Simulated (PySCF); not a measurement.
# Geometry relaxation, with input and output: C$_{5}$H$_{12}$

C$_{5}$H$_{12}$, SMILES CCCCC, computed with PBE0-D3(BJ)/def2-SVP geometry optimisation from a GFN2-xTB Hessian, gas phase (PySCF 2.14.0).

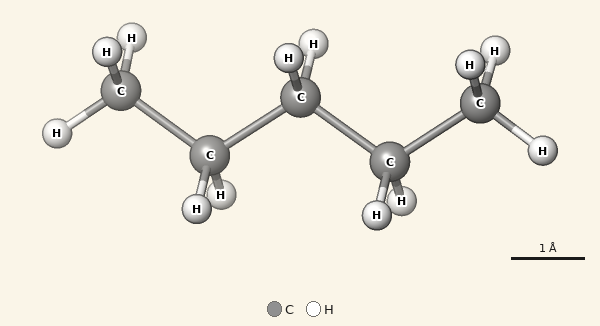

Fig. 1: The starting structure (ball-and-stick view, seen at a tilt).

The input:
```
{"job": {"kind": "geom", "xc": "PBE0", "basis": "def2-SVP", "d3": "d3bj", "grid": 1, "maxiter": 40}, "charge": 0, "multiplicity": 1}
C      2.428259     0.721864    -0.251433
C      1.337337    -0.192321     0.292951
C     -0.050935     0.233910    -0.178227
C     -1.150015    -0.676596     0.363876
C     -2.532136    -0.243125    -0.109223
H      2.266509     1.746578     0.076583
H      3.407172     0.400452     0.097074
H      2.429579     0.707833    -1.339349
H      1.366168    -0.181052     1.385156
H      1.528821    -1.217886    -0.031746
H     -0.079782     0.221617    -1.270531
H     -0.241736     1.260128     0.145321
H     -1.120692    -0.665757     1.456041
H     -0.960963    -1.702531     0.038967
H     -2.588179    -0.267040    -1.195492
H     -3.298245    -0.904708     0.288679
H     -2.748160     0.770663     0.221443
```

The first line tells a small driver script what to run in PySCF; the rest is the geometry in Å.

Machine: 1 CPU thread, shared host.

Launch command:
```bash
OMP_NUM_THREADS=1 python <driver script> task.json out
```

What the program printed:
```
step      E/eV     max force
  0     -5371.11720   1.0598
  1     -5371.16692   0.1997
  2     -5371.16809   0.0051
```

Trajectory as extended XYZ (Å, eV, eV/Å), 3 frames, from step=0 to step=2:
```
17
Properties=species:S:1:pos:R:3:forces:R:3 step=0 energy=-5371.11720
C     2.4283    0.7219   -0.2514   -0.3560  -0.4980   0.3260
C     1.3373   -0.1923    0.2930   -0.0820   0.7170  -0.5370
C    -0.0509    0.2339   -0.1782    0.1820  -0.8310   0.6320
C    -1.1500   -0.6766    0.3639   -0.2250   0.6890  -0.5320
C    -2.5321   -0.2431   -0.1092    0.5370  -0.3260   0.3000
H     2.2665    1.7466    0.0766   -0.0100   0.4610   0.0970
H     3.4072    0.4005    0.0971    0.4620  -0.0450   0.0860
H     2.4296    0.7078   -1.3393    0.0560   0.0500  -0.4660
H     1.3662   -0.1811    1.3852    0.0020  -0.1030   0.3710
H     1.5288   -1.2179   -0.0317    0.0450  -0.3830  -0.0080
H    -0.0798    0.2216   -1.2705   -0.0290   0.0930  -0.3980
H    -0.2417    1.2601    0.1453   -0.0770   0.4000   0.0230
H    -1.1207   -0.6658    1.4560    0.0580  -0.0920   0.3710
H    -0.9610   -1.7025    0.0390    0.1020  -0.3720  -0.0120
H    -2.5882   -0.2670   -1.1955   -0.0960   0.0200  -0.4630
H    -3.2982   -0.9047    0.2887   -0.4090  -0.2130   0.1100
H    -2.7482    0.7707    0.2214   -0.1600   0.4320   0.1010
17
Properties=species:S:1:pos:R:3:forces:R:3 step=1 energy=-5371.16692
C     2.4460    0.7187   -0.2475    0.0490   0.0970  -0.0660
C     1.3449   -0.1800    0.2845   -0.0110  -0.1590   0.1170
C    -0.0488    0.2245   -0.1702   -0.0340   0.1560  -0.1200
C    -1.1622   -0.6676    0.3566    0.0760  -0.1430   0.1130
C    -2.5471   -0.2530   -0.1046   -0.0860   0.0710  -0.0620
H     2.3011    1.7635    0.0766    0.0070  -0.0410  -0.0130
H     3.4414    0.3993    0.0994   -0.0320  -0.0020  -0.0010
H     2.4637    0.7192   -1.3508    0.0000   0.0010   0.0430
H     1.3746   -0.1891    1.3908    0.0020  -0.0040  -0.0620
H     1.5360   -1.2251   -0.0252   -0.0070   0.0570   0.0220
H    -0.0823    0.2333   -1.2777    0.0010   0.0040   0.0650
H    -0.2436    1.2707    0.1386    0.0110  -0.0590  -0.0220
H    -1.1255   -0.6747    1.4627   -0.0040  -0.0050  -0.0610
H    -0.9643   -1.7116    0.0473   -0.0130   0.0570   0.0220
H    -2.6247   -0.2725   -1.2052    0.0020   0.0010   0.0420
H    -3.3298   -0.9175    0.2942    0.0310   0.0100  -0.0040
H    -2.7865    0.7739    0.2207    0.0080  -0.0410  -0.0130
17
Properties=species:S:1:pos:R:3:forces:R:3 step=2 energy=-5371.16809
C     2.4456    0.7191   -0.2480    0.0040   0.0020  -0.0010
C     1.3435   -0.1815    0.2859    0.0030   0.0000   0.0000
C    -0.0494    0.2273   -0.1725    0.0000   0.0010   0.0000
C    -1.1601   -0.6689    0.3573   -0.0030  -0.0010   0.0010
C    -2.5470   -0.2523   -0.1049   -0.0050   0.0000  -0.0010
H     2.3006    1.7626    0.0758    0.0010  -0.0030  -0.0010
H     3.4393    0.3982    0.1004   -0.0040   0.0020  -0.0010
H     2.4633    0.7181   -1.3500    0.0010   0.0000   0.0040
H     1.3727   -0.1892    1.3902   -0.0010  -0.0010  -0.0020
H     1.5342   -1.2247   -0.0235   -0.0010   0.0020   0.0020
H    -0.0824    0.2348   -1.2779    0.0000   0.0010   0.0030
H    -0.2440    1.2712    0.1366    0.0010  -0.0030  -0.0020
H    -1.1233   -0.6754    1.4614    0.0010  -0.0010  -0.0030
H    -0.9627   -1.7106    0.0474    0.0000   0.0020   0.0020
H    -2.6241   -0.2713   -1.2042    0.0000   0.0000   0.0030
H    -3.3273   -0.9183    0.2943    0.0030   0.0030  -0.0020
H    -2.7859    0.7729    0.2219    0.0000  -0.0030  -0.0010
```

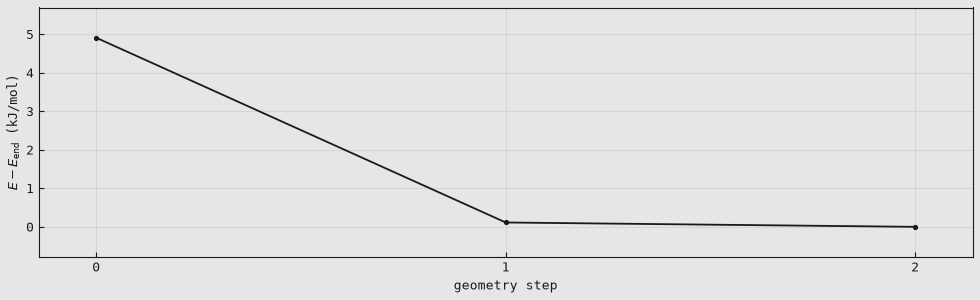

Fig. 2: Progress of the relaxation, step by step (steps are counted from 0).

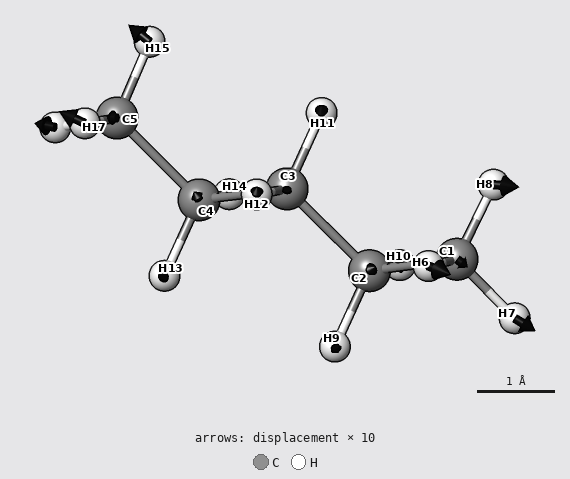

Fig. 3: The starting structure with the displacements as black arrows, magnified 10 times (ball-and-stick view, seen at a tilt). The two geometries are laid on each other by the best rigid fit. After 2 geometry steps the energy has fallen by 4.91 kJ/mol. Largest force component: 0.83 eV/Å at the start, 0.005 eV/Å at the end. The largest moves after the best rigid fit, 0.038 Å, are those of H6 and H17. Largest moves by element: H 0.038 Å, C 0.018 Å. Among the contacts that change: C1–H6 1.088 → 1.102 Å, C3–H11 1.093 → 1.106 Å, C2–C3 1.527 → 1.522 Å. (Atoms are counted from 1 in the order of the input.)

Results in brief:

- outcome: converged
- total energy: −197.386788 hartree
- wall time: 9.2 s
- peak memory: 0.5 GiB

Hardware used: one thread of AMD EPYC 9B45. The machine was shared with other jobs.
